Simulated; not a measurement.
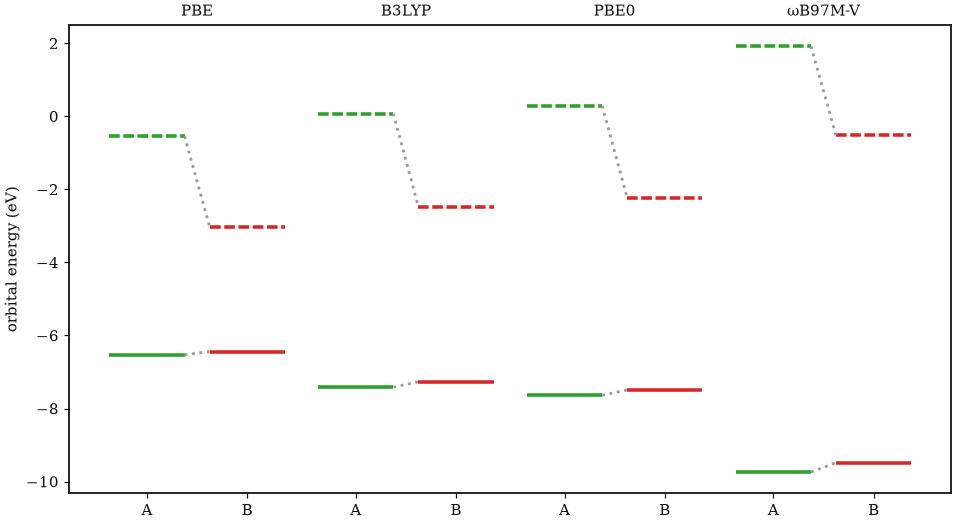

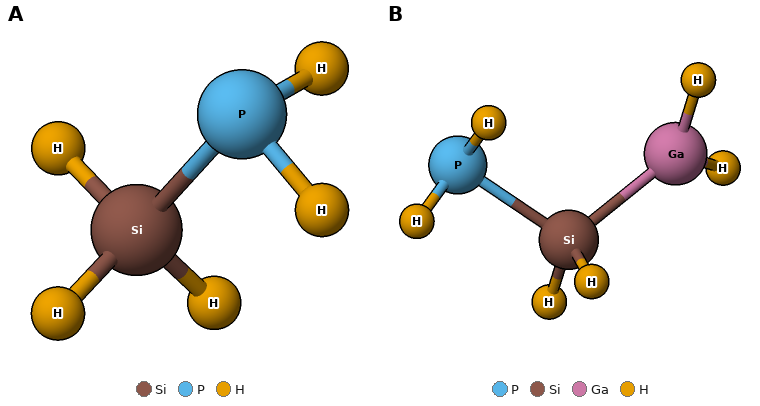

One change: A, SiPH₅ (SMILES [SiH3]P), becomes B, GaSiPH₆ (SMILES P[SiH2][GaH2]). H on Si is replaced by GaH₂. HOMO (solid) and LUMO (dashed) computed in def2-TZVPP at PBE0-D4/def2-TZVP geometries, both minima by their frequencies, gas phase. Empty levels above zero depend strongly on the basis.

**What does the change do to HOMO and LUMO?**

PBE: the HOMO rises by 0.09 eV, the LUMO falls by 2.48 eV, and the separation goes from 5.98 to 3.42 eV. B3LYP: the HOMO rises by 0.15 eV, the LUMO falls by 2.56 eV, and the separation goes from 7.49 to 4.78 eV. PBE0: the HOMO rises by 0.15 eV, the LUMO falls by 2.52 eV, and the separation goes from 7.92 to 5.25 eV. ωB97M-V: the HOMO rises by 0.26 eV, the LUMO falls by 2.44 eV, and the separation goes from 11.65 to 8.96 eV.

**Do the functionals agree on the effect?**

They agree on the direction for both levels; the HOMO shift lies between 0.09 and 0.26 eV and the LUMO shift between −2.56 and −2.44 eV, while the separations themselves differ by up to 5.7 eV between functionals.
